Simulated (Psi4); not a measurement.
**BP86/def2-SVP (core potential, ints tolerance 1e-08, sweep point 4) run of SrO (SMILES [O][Sr])**

What is the vertical ionisation energy of SrO at BP86/def2-SVP (core potential, ints tolerance 1e-08, sweep point 4)? 

The results are computed with Psi4 1.11.

4 further runs of the same task are left out: 4 set aside as unsound or not needed.

**1. The structure to begin with**

SrO has 2 atoms, charge 0, and is taken as a singlet. As SMILES, `[O][Sr]`. The coordinates come from a PBE0-D4/def2-TZVP relaxation.

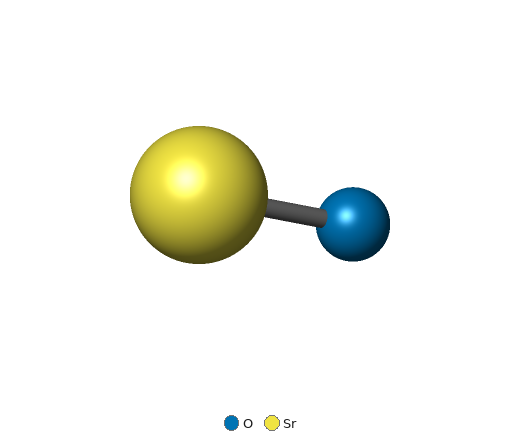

Viewed from a chosen angle; oxygen blue, strontium yellow.

**2. A single-point energy at BP86/def2-SVP (core potential, ints tolerance 1e-08, sweep point 4)**

osr.inp reads:

```
memory 1600 MB

molecule {
  0 1
  O      0.000000     0.000000     0.045510
  Sr     0.000000     0.000000     1.957660
  units angstrom
  symmetry c1
}

set {
  basis def2-SVP
  puream true
  scf_type direct
  dft_radial_points 99
  dft_spherical_points 590
  ints_tolerance 1e-08
  maxiter 60
}

energy_value = energy("bp86")
```

Started as:

```bash
psi4 -i osr.inp -o osr.out -n 1
```

osr.out:

```text
[...]
    !!!  WARNING: ECP capability is in beta. Please check occupations closely.  !!!
[...]
  Running in c1 symmetry.
[...]
  Nuclear repulsion =   22.139568994901030
[...]
  Multiplicity = 1
[...]
  Nalpha       = 9
  Nbeta        = 9
[...]
    Number of basis functions: 37
[...]
   @DF-RKS iter   1:  -105.23814030597535    3.25804e-01   3.10289e-02 DIIS/ADIIS
[...]
   @RKS iter  12:  -105.88534012061338   -1.22202e-09   7.45288e-07 DIIS
[...]
    Orbital Energies [Eh]
    ---------------------
    Doubly Occupied:
       1A    -18.641586     2A     -1.437985     3A     -0.809670
       4A     -0.772996     5A     -0.772996     6A     -0.596872
       7A     -0.151097     8A     -0.151097     9A     -0.138414
[...]
  @RKS Final Energy:  -105.88534012061338
   => Energetics <=
    Nuclear Repulsion Energy =             22.1395689949010297
    One-Electron Energy =                -199.7872271592531774
    Two-Electron Energy =                  84.8152640502150490
    DFT Exchange-Correlation Energy =     -13.0529460064762795
    Empirical Dispersion Energy =           0.0000000000000000
    VV10 Nonlocal Energy =                  0.0000000000000000
    Total Energy =                       -105.8853401206133782
[...]
 Multipole Moments:
 ------------------------------------------------------------------------------------
     Multipole            Electronic (a.u.)      Nuclear  (a.u.)        Total (a.u.)
 ------------------------------------------------------------------------------------
 L = 1.  Multiply by 2.5417464519 to convert [e a0] to [Debye]
 Dipole X            :          0.0000000            0.0000000            0.0000000
 Dipole Y            :         -0.0000000            0.0000000           -0.0000000
 Dipole Z            :         21.7439499          -18.8946732            2.8492767
 Magnitude           :                                                    2.8492767
[...]
```

Run time: 5.1 s. Hardware: 1 thread of Intel Xeon at 2.70GHz, shared host; peak memory 0.31 GiB.

**3. The doublet cation at the same level**

osr.inp reads:

```
memory 1600 mb

molecule {
  1 2
  O      0.000000     0.000000     0.045510
  Sr     0.000000     0.000000     1.957660
  units angstrom
  symmetry c1
}

set {
  basis def2-SVP
  reference uks
  puream true
  scf_type direct
  dft_radial_points 99
  dft_spherical_points 590
  ints_tolerance 1e-08
  maxiter 100
}

e, wfn = energy('bp86', return_wfn=True)
```

Started as:

```bash
psi4 -i osr.inp -o osr.out -n 1
```

osr.out:

```text
[...]
    !!!  WARNING: ECP capability is in beta. Please check occupations closely.  !!!
[...]
  Running in c1 symmetry.
[...]
  Nuclear repulsion =   22.139568994901030
[...]
  Multiplicity = 2
[...]
  Nalpha       = 9
  Nbeta        = 8
[...]
    Number of basis functions: 37
[...]
   @DF-UKS iter   1:  -105.44898083857237    1.14964e-01   1.61830e-02 DIIS/ADIIS
[...]
   @UKS iter  11:  -105.62383299147463   -8.98126e-10   2.46971e-07 DIIS
[...]
   @S^2 Observed:                7.531411746E-01
[...]
    Orbital Energies [Eh]
    ---------------------
    Alpha Occupied:
       1A    -18.983155     2A     -1.729540     3A     -1.125404
       4A     -1.053496     5A     -1.053496     6A     -0.926980
       7A     -0.503213     8A     -0.456443     9A     -0.456443
    Alpha Virtual:
      10A     -0.264207    11A     -0.216631    12A     -0.216623
      13A     -0.195918    14A     -0.195918    15A     -0.190085
      16A     -0.137915    17A     -0.137915    18A     -0.083244
      19A     -0.059941    20A     -0.043620    21A     -0.043604
      22A     -0.043545    23A     -0.043545    24A     -0.029700
      25A      0.044679    26A      0.044679    27A      0.119223
[...]
  @UKS Final Energy:  -105.62383299147463
   => Energetics <=
    Nuclear Repulsion Energy =             22.1395689949010297
    One-Electron Energy =                -194.4471771314564990
    Two-Electron Energy =                  79.4797068601236560
    DFT Exchange-Correlation Energy =     -12.7959317150428156
    Empirical Dispersion Energy =           0.0000000000000000
    VV10 Nonlocal Energy =                  0.0000000000000000
    Total Energy =                       -105.6238329914746288
[...]
 Multipole Moments:
 ------------------------------------------------------------------------------------
     Multipole            Electronic (a.u.)      Nuclear  (a.u.)        Total (a.u.)
 ------------------------------------------------------------------------------------
 L = 1.  Multiply by 2.5417464519 to convert [e a0] to [Debye]
 Dipole X            :          0.0000000            0.0000000            0.0000000
 Dipole Y            :          0.0000000            0.0000000            0.0000000
 Dipole Z            :         21.1218238          -18.8946732            2.2271506
 Magnitude           :                                                    2.2271506
[...]
```

Wall time 6 s (1 thread of Intel Xeon at 2.70GHz, shared host); peak memory 0.31 GiB.

**4. Summary of results**

At BP86/def2-SVP (core potential, ints tolerance 1e-08, sweep point 4):

| quantity | value |
| --- | --- |
| singlet SrO: total energy | -105.88534 Eh |
| singlet SrO: dipole moment | 7.24 D |
| singlet SrO: HOMO energy | -3.77 eV |
| singlet SrO: LUMO energy | -2.15 eV |
| singlet SrO: HOMO–LUMO gap | 1.62 eV |
| doublet cation: total energy | -105.62383 Eh |
| doublet cation: HOMO energy (highest over α and β) | -11.85 eV |
| doublet cation: LUMO energy (lowest over α and β) | -10.73 eV |
| doublet cation: ⟨S²⟩ | 0.753 |
| vertical ionisation energy (to the doublet cation) | 7.116 eV |

In words: The vertical ionisation energy comes to 7.12 eV (164 kcal/mol). The negative HOMO energy of the first species, 3.77 eV, lies 3.35 eV below that difference.
